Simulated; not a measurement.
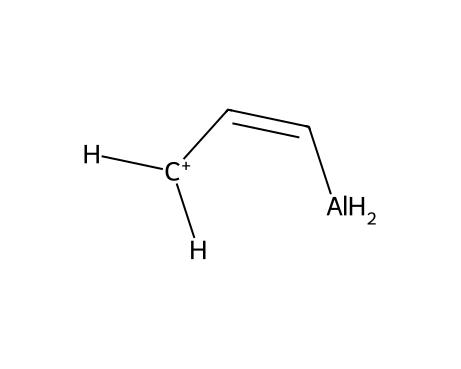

Source: calculation with the program.

2D structure. State: charge +1, singlet.

Write the SMILES.

Answer. [CH2+]/C=[CH]\[AlH2]

Give the formula, hydrogens included.

Answer. C3H6Al, charge +1.

An optimisation with PBE0-D4/def2-TZVP gave a structure of which point group?

Answer. Cs.

Timing: the PBE0-D4/def2-TZVP relaxation behind this (10 atoms in its input) needed 2.1 min of wall time on 2 threads of Intel Xeon at 2.3 GHz. The host was shared, so the time is rough. The program was a development build.
